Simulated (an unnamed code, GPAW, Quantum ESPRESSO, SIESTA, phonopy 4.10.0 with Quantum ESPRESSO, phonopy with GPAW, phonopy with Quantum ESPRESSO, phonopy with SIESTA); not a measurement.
# Be3Al (Fm-3m): frozen phonons in the unit cell

Is this structure of Be3Al (Fm-3m) stable at the zone centre, and do the programs agree?

Program: Quantum ESPRESSO 7.5. Level of theory: DFT LDA, scalar-relativistic, plane waves, JTH PAW pseudopotentials (first level). Results are calculated unless marked as measured.

The structure was built from a prototype and need not be the compound's stable phase.

### 1. Set-up

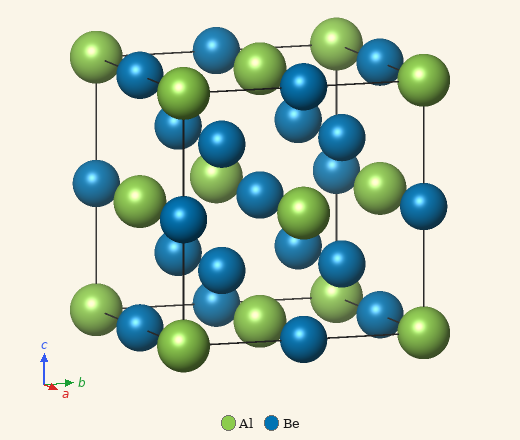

Start, viewed slightly off an axis; aluminium green, beryllium blue. This picture shows the conventional cell, with its axes. Some periodic images of atoms are drawn too.

### 2. A probe with smearing

A cheap run with smearing and empty bands tells whether the crystal has a gap, which sets the smearing width and the k meshes later on.

This step: DFT PBEsol, scalar-relativistic, plane waves, PAW; PAW set soft_1 (unnamed code).

The input, input.yaml:

```yaml
crystal:
  lattice:
    - [-2.68884285, 0.0, 2.68884285]
    - [0.0, 2.68884285, 2.68884285]
    - [-2.68884285, 2.68884285, 0.0]
  atoms:
    - { symbol: Al, position: [0.0, 0.0, 0.0] }
    - { symbol: Be, position: [0.5, 0.5, 0.5] }
    - { symbol: Be, position: [0.75, 0.75, 0.75] }
    - { symbol: Be, position: [0.25, 0.25, 0.25] }
kpoints:
  mp_grid: { grid: [6, 6, 6] }
hamiltonian:
  xc: pbesol
  pseudopotentials: { kind: paw, paw: { folder: soft_1 }, xc_functional: pbe }
scf:
  occupations: { method: gaussian, width: 0.1 }
output:
  forces: true
  stress: true
  eigenvalues: true
```

The run is started by

```bash
> dft run input.yaml --threads 2 --pin off --max-ram 5120MiB --backend cpu --events-out ev --progress --plain --runs-dir out
```

Numbers of over 12 decimals in the logs are rounded to 6 here.

Log:

```text
Engine: dft, x86_64-unknown-linux-gnu
Pseudopotentials: kind: paw
Pseudopotential: Al, paw, valence charge 3, recommended cutoff 420 eV (normal), soft_1/Al.paw
Pseudopotential: Be, paw, valence charge 2, recommended cutoff 420 eV (normal), soft_1/Be.paw
Functional definition: PBEsol
  exchange = pbesol_x
  correlation = pbesol_c
Crystal: 4 atoms, lattice volume = 38.880 Å³
Basis set: ecut = 420 eV, 749 PW (Γ), exchange–correlation on 54×54×54 points (8 copies of the dense FFT grid, shifted against one another)
Bands: 9, of which v1, the nominal top of the filled ones, is band 5 counted from 1 (4 counted from 0)
Symmetry: 48 space group operations
Space group: Fm-3m (ITA 225), of the structure as read, at distance tolerance 3.4e-5 Å
k-points: 16 of 216
Non-local potential: Al, projectors of the file, l = 0: 2, l = 1: 2, l = 2: 1
Non-local potential: Be, projectors of the file, l = 0: 2, l = 1: 2, l = 2: 1
[...]
Σ components = -794.166464   (vs F -794.166464, Δ=0.00e0)
--- Forces (eV/Å), atoms counted from 1 ---
  atom   1  Al     0.00000000     0.00000000    -0.00000000
  atom   2  Be    -0.00000000     0.00000000    -0.00000000
  atom   3  Be     0.00000000    -0.00000000    -0.00000000
  atom   4  Be    -0.00000000    -0.00000000    -0.00000000
  max |Σ_I F_I| component: 5.78e-18 eV/Å
--- Stress (GPa, compression-positive) ---
        6.461497       0.000000      -0.000000
        0.000000       6.461497       0.000000
        0.000000       0.000000       6.461497
  P = ⅓ Tr σ = 6.4615 GPa (64.615 kbar)
--- Band table (eV; the first three rows and the last of 16) ---
  k-point 0: bands = ["-3.1581", "8.4211", "8.4211", "8.4211", "9.4293", "9.4293", "9.4293", "12.2995", "12.2995"]
  k-point 1: bands = ["-2.8006", "5.5566", "7.6284", "7.6284", "10.6057", "10.6057", "11.1402", "11.1402", "11.3786"]
  k-point 2: bands = ["-1.7378", "2.5486", "7.2289", "7.2289", "8.8767", "8.8767", "11.6626", "12.4033", "13.7517"]
  k-point 15: bands = ["1.2636", "1.8663", "2.8366", "3.0108", "9.5589", "9.8205", "13.1471", "14.0175", "16.2546"]
[key lines of the parts left out:]
SCF converged after 6 iterations
Free energy (F): -794.166464 eV
Fermi energy:    8.428604 eV
```

Run time: 0.73 s. Hardware: 2 threads of Intel Xeon at 2.70GHz, shared host; peak memory 0.28 GiB.

Worked out from the results:

| Quantity | Value |
| --- | --- |
| pressure | 6.461 GPa |
| volume per atom | 9.720 Å³ |
| gap on the k-mesh | 0 eV |

No gap opens on this mesh, so smearing is kept; the start stands at 6.5 GPa.

### 3. Relaxing the cell, Quantum ESPRESSO LDA

A level has its own equilibrium cell, which is sought here; levels that aren't relaxed below take the first one's cell. Plane waves with JTH PAW potentials: the basis doesn't move with the atoms and converges with the cutoff.

This step: DFT LDA, scalar-relativistic, plane waves, JTH PAW pseudopotentials (Quantum ESPRESSO 7.5).

The input, relax.py:

```python
import os
import numpy as np
from ase.io import read, write
from ase.calculators.espresso import Espresso, EspressoProfile
from ase.constraints import FixSymmetry
from ase.optimize import BFGS
from ase.filters import FrechetCellFilter

def calculator(label):
    return Espresso(profile=EspressoProfile(command='mpirun -n 2 pw.x -nk 2', pseudo_dir=os.path.abspath('pseudo')), directory=label,
                    pseudopotentials={'Al': 'Al.upf', 'Be': 'Be.upf'}, kpts=(14, 14, 14),
                    input_data=dict(ecutwfc=68.0, ecutrho=340.0, occupations='smearing', smearing='fd', degauss=0.00735, conv_thr=1e-10,
                                    mixing_beta=0.7, electron_maxstep=200, tprnfor=True, tstress=True))

atoms = read('POSCAR')
atoms.set_constraint(FixSymmetry(atoms, symprec=1e-3))
atoms.calc = calculator('relax')
opt = BFGS(FrechetCellFilter(atoms), trajectory='relax.traj')
if not opt.run(fmax=0.002, steps=80):
    raise RuntimeError('relaxation not converged')
print('cell', atoms.cell.cellpar().round(4), 'volume per atom', round(atoms.get_volume() / len(atoms), 4))
```

The input, POSCAR:

```
Al Be
 1.0000000000000000
    -2.6888428499999999    0.0000000000000000    2.6888428499999999
     0.0000000000000000    2.6888428499999999    2.6888428499999999
    -2.6888428499999999    2.6888428499999999    0.0000000000000000
 Al  Be 
   1   3
Direct
 -0.0000000000000000  0.0000000000000000 -0.0000000000000000
  0.5000000000000000  0.5000000000000000  0.4999999999999999
  0.7500000000000001  0.7500000000000001  0.7499999999999998
  0.2500000000000000  0.2500000000000000  0.2500000000000000
```

The run is started by

```bash
> python relax.py
```

Log:

```text
[clock times left out]
Step          Energy          fmax
BFGS:    0    -1702.362872        0.169887
BFGS:    1    -1702.364119        0.157581
BFGS:    2    -1702.372168        0.002727
BFGS:    3    -1702.372184        0.000064
cell [ 3.8351  3.8351  3.8351 60.     60.     60.    ] volume per atom 9.9714
```

Step by step:

| step | energy less that of the first step (eV) | volume (Å³) |
| --- | --- | --- |
| 1 | 0.0000 | 38.88 |
| 2 | -0.0012 | 38.95 |
| 3 | -0.0093 | 39.87 |
| 4 | -0.0093 | 39.89 |

| conventional cell, symmetrised | before | after | change |
| --- | --- | --- | --- |
| a (Å) | 5.378 | 5.424 | +0.9 % |
| b (Å) | 5.378 | 5.424 | +0.9 % |
| c (Å) | 5.378 | 5.424 | +0.9 % |
| volume (Å³/atom) | 9.72 | 9.97 | +2.6 % |

Final coordinates:

```
Al Be
1.0
    -2.71183    0.00000    2.71183
     0.00000    2.71183    2.71183
    -2.71183    2.71183    0.00000
Al Be
1 3
Cartesian
  0.0000 0.0000 0.0000
  -2.7118 2.7118 2.7118
  -4.0677 4.0677 4.0677
  -1.3559 1.3559 1.3559
```

Numbers from this step:

- volume per atom: 9.971 Å³

The cutoff is raised for this step, since the stress converges more slowly than the forces and a low one would shrink the cell.

### 4. Forces on displaced atoms, Quantum ESPRESSO LDA (own cell)

At the zone centre all cells move alike, so single atoms of the unit cell are moved, by 0.02 Å along the few directions that symmetry leaves unlike.

The input, forces.py:

```python
import os
import numpy as np
from ase.io import read, write
from ase.calculators.espresso import Espresso, EspressoProfile
from glob import glob

def calculator(label):
    return Espresso(profile=EspressoProfile(command='mpirun -n 2 pw.x -nk 2', pseudo_dir=os.path.abspath('pseudo')), directory=label,
                    pseudopotentials={'Al': 'Al.upf', 'Be': 'Be.upf'}, kpts=(14, 14, 14),
                    input_data=dict(ecutwfc=50.0, ecutrho=250.0, occupations='smearing', smearing='fd', degauss=0.00735, conv_thr=1e-10,
                                    mixing_beta=0.7, electron_maxstep=200, tprnfor=True, tstress=False))

forces = []
for name in sorted(glob('POSCAR-*')):
    atoms = read(name, format='vasp')
    atoms.calc = calculator(name.replace('POSCAR', 'disp'))
    forces.append(atoms.get_forces())
    print(name, 'energy', round(atoms.get_potential_energy(), 6), 'eV  largest force', round(float(abs(forces[-1]).max()), 5), 'eV/A', flush=True)
np.save('forces.npy', np.array(forces))
```

The input, POSCAR:

```
Al Be
 1.0000000000000000
    -2.7118307999999991    0.0000000000000000    2.7118307999999991
     0.0000000000000000    2.7118307999999991    2.7118307999999995
    -2.7118307999999991    2.7118307999999991    0.0000000000000000
 Al  Be 
   1   3
Direct
 -0.0000000000000000  0.0000000000000000  0.0000000000000000
  0.5000000000000000  0.5000000000000001  0.4999999999999999
  0.7499999999999999  0.7500000000000000  0.7499999999999999
  0.2500000000000000  0.2500000000000001  0.2499999999999999
```

The input, displace.py:

```python
import phonopy
from phonopy.interface.calculator import read_crystal_structure, write_supercells_with_displacements

cell, info = read_crystal_structure('POSCAR', interface_mode='vasp')
ph = phonopy.Phonopy(cell, supercell_matrix=[1, 1, 1], primitive_matrix='P')
ph.generate_displacements(distance=0.02)
write_supercells_with_displacements('vasp', ph.supercell, ph.supercells_with_displacements)
ph.save('phonopy_disp.yaml')
print(len(ph.supercells_with_displacements), 'displaced supercells of', len(ph.supercell), 'atoms')
```

The run is started by

```bash
> python displace.py
> python forces.py
```

Log:

```text
POSCAR-001 energy -1702.334479 eV  largest force 0.11053 eV/A
POSCAR-002 energy -1702.335806 eV  largest force 0.01671 eV/A
POSCAR-003 energy -1702.335506 eV  largest force 0.05619 eV/A
```

The largest force components lie between 0.017 and 0.11 eV/Å. The forces are taken at 50 Ry, well under the cutoff of the relaxation, so they carry a larger basis error.

### 5. Force constants by phonopy, Quantum ESPRESSO LDA (own cell)

Forces over shifts give the constants, symmetry fills in the rest, and the drift of the forces is removed so that the acoustic modes vanish at Γ.

The input, phonons.py:

```python
import numpy as np
import phonopy

ph = phonopy.load('phonopy_disp.yaml', produce_fc=False, is_nac=False)
f = np.load('forces.npy')
ph.forces = f - f.mean(axis=1, keepdims=True)
ph.produce_force_constants()
ph.symmetrize_force_constants()
ph.run_qpoints([[0, 0, 0]])
print('THz', np.round(ph.qpoints.frequencies[0], 3))
ph.set_irreps([0, 0, 0], degeneracy_tolerance=0.05)
ph.show_irreps()
```

The run is started by

```bash
> python phonons.py
```

Log:

```text
THz [-0.     0.     0.     4.476  4.476  4.476  5.926  5.926  5.926 13.901
 13.901 13.901]

-------------------------------
  Irreducible representations
-------------------------------
q-point: [0. 0. 0.]
Point group: m-3m
Point group at q-point: m-3m

Original rotation matrices:

     1         2         3         4         5         6
 --------  --------  --------  --------  --------  --------
  1  0  0  -1  0  0   1  1  1  -1 -1 -1   0  1  0   0 -1  0
  0  1  0   0 -1  0   0  0 -1   0  0  1   1  0  0  -1  0  0
  0  0  1   0  0 -1  -1  0  0   1  0  0  -1 -1 -1   1  1  1

     7         8         9        10        11        12
 --------  --------  --------  --------  --------  --------
  0  0 -1   0  0  1   0  0  1   0  0 -1  -1  0  0   1  0  0
  1  1  1  -1 -1 -1  -1 -1 -1   1  1  1   0 -1  0   0  1  0
  0 -1  0   0  1  0   1  0  0  -1  0  0   1  1  1  -1 -1 -1

    13        14        15        16        17        18
 --------  --------  --------  --------  --------  --------
 -1 -1 -1   1  1  1   0 -1  0   0  1  0   0  0  1   0  0 -1
  0  0  1   0  0 -1  -1  0  0   1  0  0   0  1  0   0 -1  0
  0  1  0   0 -1  0   0  0 -1   0  0  1  -1 -1 -1   1  1  1

    19        20        21        22        23        24
 --------  --------  --------  --------  --------  --------
 -1  0  0   1  0  0  -1 -1 -1   1  1  1   0 -1  0   0  1  0
  0  0 -1   0  0  1   1  0  0  -1  0  0   1  1  1  -1 -1 -1
  0 -1  0   0  1  0   0  0  1   0  0 -1  -1  0  0   1  0  0

    25        26        27        28        29        30
 --------  --------  --------  --------  --------  --------
  1  0  0  -1  0  0   1  1  1  -1 -1 -1   0  1  0   0 -1  0
 -1 -1 -1   1  1  1   0 -1  0   0  1  0   0  0  1   0  0 -1
  0  1  0   0 -1  0   0  0 -1   0  0  1   1  0  0  -1  0  0

    31        32        33        34        35        36
 --------  --------  --------  --------  --------  --------
  0  0 -1   0  0  1  -1 -1 -1   1  1  1   0 -1  0   0  1  0
[...]
37        38        39        40        41        42
 --------  --------  --------  --------  --------  --------
[...]
43        44        45        46        47        48
 --------  --------  --------  --------  --------  --------
[...]
Transformation matrix:

-0.500  0.000 -0.500
 0.000  0.500  0.500
 0.500  0.500  0.000

Rotation matrices after transformation matrix:

     E         i        C4        S4       C4^2       sgh
 --------  --------  --------  --------  --------  --------
[...]
C4        S4       C4^2       sgh       C2        sgd
 --------  --------  --------  --------  --------  --------
[...]
C4^2       sgh       C2        sgd       C3        S6
 --------  --------  --------  --------  --------  --------
[...]
C2        sgd       C3        S6        C4        S4
 --------  --------  --------  --------  --------  --------
[...]
C3        S6        C2        sgd       C3        S6
 --------  --------  --------  --------  --------  --------
[...]
C4        S4        C3        S6        C4        S4
 --------  --------  --------  --------  --------  --------
[...]
0  1  0   0 -1  0   0  0  1   0  0 -1   0  0  1   0  0 -1
  1  0  0  -1  0  0   1  0  0  -1  0  0   0 -1  0   0  1  0

    C3        S6        C2        sgd       C3        S6
 --------  --------  --------  --------  --------  --------
  0 -1  0   0  1  0  -1  0  0   1  0  0   0 -1  0   0  1  0
  0  0  1   0  0 -1   0  0  1   0  0 -1   0  0 -1   0  0  1
 -1  0  0   1  0  0   0  1  0   0 -1  0   1  0  0  -1  0  0

    C2        sgd       C3        S6        C4        S4
 --------  --------  --------  --------  --------  --------
 -1  0  0   1  0  0   0  1  0   0 -1  0   1  0  0  -1  0  0
  0  0 -1   0  0  1   0  0 -1   0  0  1   0  0 -1   0  0  1
  0 -1  0   0  1  0  -1  0  0   1  0  0   0  1  0   0 -1  0

Character table:

  1 (  -0.000): T1u
    ( 3,   0.0) ( 3, 180.0) ( 1,   0.0) ( 1, 180.0) ( 1, 180.0) ( 1,   0.0)
    ( 1,   0.0) ( 1, 180.0) ( 1, 180.0) ( 1,   0.0) ( 1, 180.0) ( 1,   0.0)
    ( 1, 180.0) ( 1,   0.0) ( 1, 180.0) ( 1,   0.0) ( 0,   0.0) ( 0,   0.0)
    ( 1, 180.0) ( 1,   0.0) ( 0,   0.0) ( 0,   0.0) ( 1,   0.0) ( 1, 180.0)
    ( 0,   0.0) ( 0,   0.0) ( 1, 180.0) ( 1,   0.0) ( 0,   0.0) ( 0,   0.0)
    ( 1,   0.0) ( 1, 180.0) ( 0,   0.0) ( 0,   0.0) ( 1,   0.0) ( 1, 180.0)
    ( 0,   0.0) ( 0,   0.0) ( 1, 180.0) ( 1,   0.0) ( 0,   0.0) ( 0,   0.0)
    ( 1, 180.0) ( 1,   0.0) ( 0,   0.0) ( 0,   0.0) ( 1,   0.0) ( 1, 180.0)

  4 (   4.476): T2g
    ( 3,   0.0) ( 3,   0.0) ( 1, 180.0) ( 1, 180.0) ( 1, 180.0) ( 1, 180.0)
    ( 1, 180.0) ( 1, 180.0) ( 1, 180.0) ( 1, 180.0) ( 1,   0.0) ( 1,   0.0)
    ( 1, 180.0) ( 1, 180.0) ( 1,   0.0) ( 1,   0.0) ( 0,   0.0) ( 0,   0.0)
    ( 1,   0.0) ( 1,   0.0) ( 0,   0.0) ( 0,   0.0) ( 1, 180.0) ( 1, 180.0)
    ( 0,   0.0) ( 0,   0.0) ( 1,   0.0) ( 1,   0.0) ( 0,   0.0) ( 0,   0.0)
    ( 1, 180.0) ( 1, 180.0) ( 0,   0.0) ( 0,   0.0) ( 1, 180.0) ( 1, 180.0)
    ( 0,   0.0) ( 0,   0.0) ( 1,   0.0) ( 1,   0.0) ( 0,   0.0) ( 0,   0.0)
    ( 1,   0.0) ( 1,   0.0) ( 0,   0.0) ( 0,   0.0) ( 1, 180.0) ( 1, 180.0)

  7 (   5.926): T1u
[...]
10 (  13.901): T1u
    ( 3,   0.0) ( 3, 180.0) ( 1,   0.0) ( 1, 180.0) ( 1, 180.0) ( 1,   0.0)
    ( 1,   0.0) ( 1, 180.0) ( 1, 180.0) ( 1,   0.0) ( 1, 180.0) ( 1,   0.0)
    ( 1, 180.0) ( 1,   0.0) ( 1, 180.0) ( 1,   0.0) ( 0,   0.0) ( 0,   0.0)
    ( 1, 180.0) ( 1,   0.0) ( 0,   0.0) ( 0,   0.0) ( 1,   0.0) ( 1, 180.0)
    ( 0,   0.0) ( 0,   0.0) ( 1, 180.0) ( 1,   0.0) ( 0,   0.0) ( 0,   0.0)
    ( 1,   0.0) ( 1, 180.0) ( 0,   0.0) ( 0,   0.0) ( 1,   0.0) ( 1, 180.0)
    ( 0,   0.0) ( 0,   0.0) ( 1, 180.0) ( 1,   0.0) ( 0,   0.0) ( 0,   0.0)
    ( 1, 180.0) ( 1,   0.0) ( 0,   0.0) ( 0,   0.0) ( 1,   0.0) ( 1, 180.0)
```

Numbers from this step:

```
highest optical zone-centre mode (no LO-TO term) : 463.7 cm⁻¹
lowest optical zone-centre mode                  : 149.3 cm⁻¹
```

No LO-TO term; unit eigenvectors of the mass-weighted matrix. Modes at Γ, with each element's share of the kinetic energy:

| mode | frequency (cm⁻¹) | symmetry | Al % | Be % |
| --- | --- | --- | --- | --- |
| 1 | 0.0 | T1u | 50 | 50 |
| 2 | 0.0 | T1u | 50 | 50 |
| 3 | 0.0 | T1u | 50 | 50 |
| 4 | 149.3 | T2g | 0 | 100 |
| 5 | 149.3 | T2g | 0 | 100 |
| 6 | 149.3 | T2g | 0 | 100 |
| 7 | 197.7 | T1u | 16 | 84 |
| 8 | 197.7 | T1u | 16 | 84 |
| 9 | 197.7 | T1u | 16 | 84 |
| 10 | 463.7 | T1u | 34 | 66 |
| 11 | 463.7 | T1u | 34 | 66 |
| 12 | 463.7 | T1u | 34 | 66 |

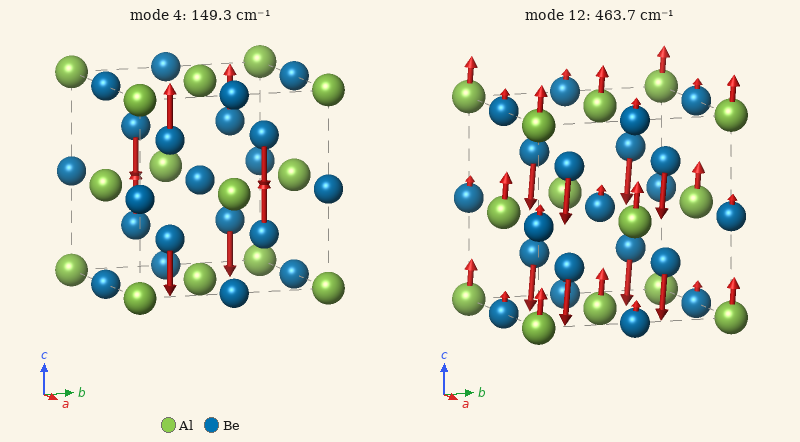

Displacement patterns of modes 4 and 12 at Γ; arrows are exaggerated. Some periodic images of atoms are drawn too.

The lowest optical mode at Γ lies at 149 cm⁻¹.

### 6. Relaxing the cell, GPAW LDA

A level has its own equilibrium cell, which is sought here; levels that aren't relaxed below take the first one's cell. Plane waves don't move with the atoms and converge with the cutoff; the PAW setups add fixed atomic parts.

This step: DFT LDA, scalar-relativistic, plane waves, GPAW PAW setups (GPAW 26.7.0).

The input, relax.py:

```python
import os
import numpy as np
from ase.io import read, write
from gpaw import GPAW, PW, FermiDirac
from ase.constraints import FixSymmetry
from ase.optimize import BFGS
from ase.filters import FrechetCellFilter

def calculator(label):
    return GPAW(mode=PW(850), xc='LDA', kpts={'size': (14, 14, 14), 'gamma': True}, occupations=FermiDirac(0.1),
                convergence={'forces': 1e-4, 'density': 1e-7}, maxiter=200, txt=label + '.txt')

atoms = read('POSCAR')
atoms.set_constraint(FixSymmetry(atoms, symprec=1e-3))
atoms.calc = calculator('relax')
opt = BFGS(FrechetCellFilter(atoms), trajectory='relax.traj')
if not opt.run(fmax=0.002, steps=80):
    raise RuntimeError('relaxation not converged')
print('cell', atoms.cell.cellpar().round(4), 'volume per atom', round(atoms.get_volume() / len(atoms), 4))
```

POSCAR is that of step 4.

The run is started by

```bash
> mpirun -n 2 gpaw python relax.py
```

Log:

```text
[clock times left out]
Step          Energy          fmax
BFGS:    0      -15.174448        0.058092
BFGS:    1      -15.174589        0.053958
BFGS:    2      -15.175485        0.000364
cell [ 3.8463  3.8463  3.8463 60.     60.     60.    ] volume per atom 10.059
cell [ 3.8463  3.8463  3.8463 60.     60.     60.    ] volume per atom 10.059
```

Relaxation path:

| step | energy less that of the first step (eV) | volume (Å³) |
| --- | --- | --- |
| 1 | 0.0000 | 39.89 |
| 2 | -0.0001 | 39.91 |
| 3 | -0.0010 | 40.24 |

| conventional cell, symmetrised | before | after | change |
| --- | --- | --- | --- |
| a (Å) | 5.424 | 5.439 | +0.3 % |
| b (Å) | 5.424 | 5.439 | +0.3 % |
| c (Å) | 5.424 | 5.439 | +0.3 % |
| volume (Å³/atom) | 9.97 | 10.06 | +0.9 % |

The relaxed structure:

```
Al Be
1.0
    -2.71975    0.00000    2.71975
     0.00000    2.71975    2.71975
    -2.71975    2.71975    0.00000
Al Be
1 3
Direct
  0.00000 0.00000 0.00000
  0.50000 0.50000 0.50000
  0.75000 0.75000 0.75000
  0.25000 0.25000 0.25000
```

Numbers from this step:

```yaml
volume_per_atom: 10.06 Å³
```

Its volume is 0.9 % above that of the first level. The cutoff is raised for this step, since the stress converges more slowly than the forces and a low one would shrink the cell.

[end of part 1 of 3]

[Host names and launcher messages were left out of these logs when they were recorded.]

[Logs are printed without paths, hosts, clocks, repeated set-up lines and the standing remarks that a program may print on its own settings, such as how far it seeks lower states.]

[Hosts, paths, dates, database ids (printed as entryN), source tags and the programs' standing remarks are cut or masked in the printed files.]
